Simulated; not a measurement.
**C$_{2}$H$_{10}$AsIn (SMILES [CH3][InH-]([CH3])[AsH3+]): density, localisation and related maps**

| atom | x (Å) | y (Å) | z (Å) |
| --- | --- | --- | --- |
| C | -1.4807 | 1.6165 | -0.2933 |
| In | -0.2649 | 0.3357 | 0.9677 |
| C | 1.8887 | 0.6005 | 0.9860 |
| As | -0.2254 | -1.9370 | -0.9456 |
| H | -2.4464 | 1.1576 | -0.5120 |
| H | -1.6684 | 2.5629 | 0.2201 |
| H | -0.9735 | 1.8403 | -1.2337 |
| H | -1.0239 | -0.5936 | 2.2282 |
| H | 2.3977 | -0.3035 | 1.3248 |
| H | 2.1515 | 1.4097 | 1.6721 |
| H | 2.2614 | 0.8668 | -0.0050 |
| H | -0.7173 | -3.3158 | -0.5679 |
| H | 1.0736 | -2.4080 | -1.5612 |
| H | -0.9852 | -1.8613 | -2.2512 |

Geometry: PBE0-D4/def2-TZVP; core potentials replace the inner electrons of In.

Level of theory: RKS PBE0-D4/def2-TZVPP.

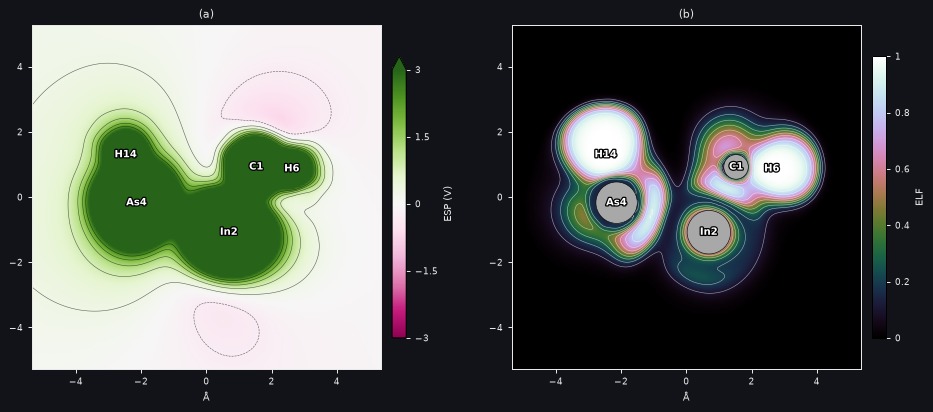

Figure 1. (a) molecular electrostatic potential; (b) ELF on the plane of atoms In2, As4 and H14. Grey discs cover the atomic cores in the ELF map.

What does the map show?

The section cuts through C, In, As and H sites.
C–In (2.17 Å): the ELF peaks at about 0.90 in the valence shell of C, 0.7 Å from its nucleus, and drops to about 0.20 between the two atoms.
In–As (2.97 Å): the ELF peaks at about 0.90 in the valence shell of As, 1.1 Å from its nucleus, and drops to about 0.10 between the two atoms.
C–H (1.09 Å): the ELF climbs to about 1 towards the hydrogen, as it does in any bond to H: a covalent bond by its length.
As–H (1.51 Å): the ELF climbs to about 1 towards the hydrogen.
In this plane, outside the dense part of the molecule, the potential is most negative (−0.7 V) near C1.

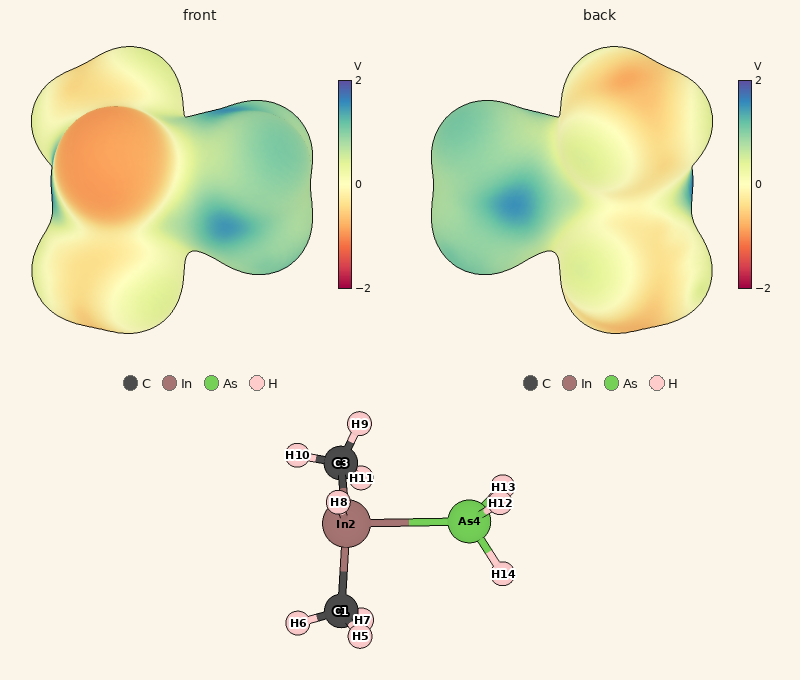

Figure 2. The electrostatic potential painted on the density surface at 0.002 e/bohr³, seen from the front and from behind; the colour scale runs from red (negative) to blue (positive). The bare structure is drawn below in the same view.

Describe the electrostatic potential map.

The most negative region (about −0.9 V) lies over H8, the most positive (about +1.6 V) over In2.

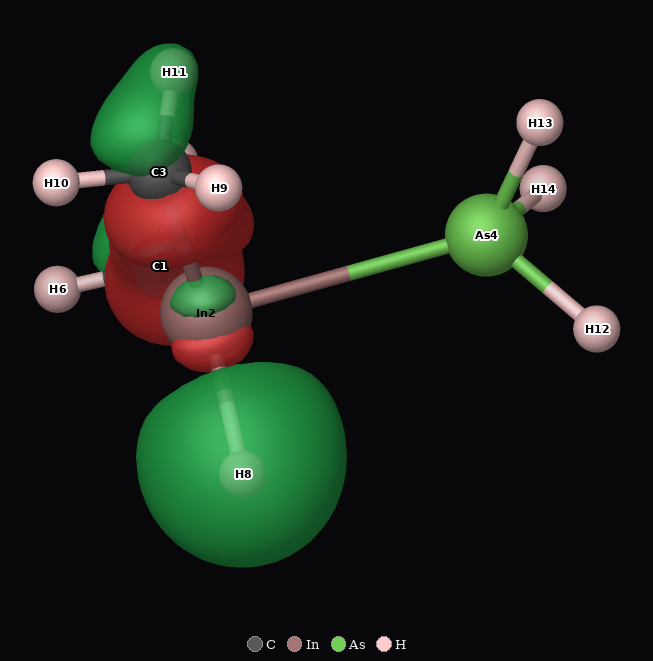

Figure 3. The HOMO−1 at ±0.15 Å⁻³ᐟ² (green and red are the two phases), seen from one side.

What is the character of this orbital?

Its weight (Hirshfeld) is mainly on H8 (about 35 %), In2 (about 30 %), C1 (about 10 %) and C3 (about 10 %). Its energy is −7.09 eV.

Cost: the PBE0-D4/def2-TZVPP single point behind this (14 atoms in its input) took 5 s of wall time on 4 threads of Intel Xeon Platinum 8259CL. The command was `dft run in.yaml --threads 4 --pin off --events-out ev --progress --plain --max-ram 11315MiB`. The host was shared, and the program was a development build.
